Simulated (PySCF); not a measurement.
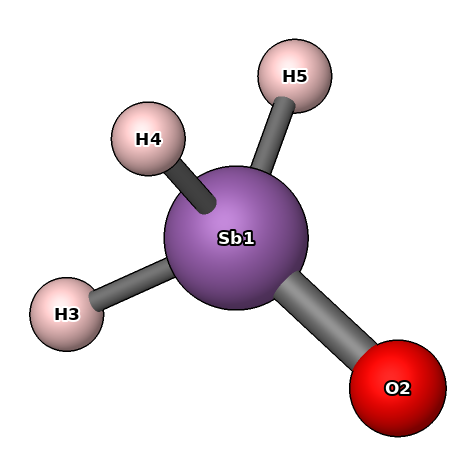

The thickness of each stick grows with its Mayer bond order. The computed structure is the end point of a PBE0/def2-TZVP with core potentials optimisation. Method: PBE0/def2-TZVP, core potentials on Sb (PySCF 2.14.0).

List the Mayer bond orders of Sb1–O2, Sb1–H3 (one bond of each equivalent set).

```
  bond  Mayer order  length (Å)
Sb1–O2         1.69       1.810
Sb1–H3         0.87       1.697
```

Time and hardware: the PySCF run behind this (5 atoms in its input) took 20 s of wall time on 4 threads (processor not recorded).
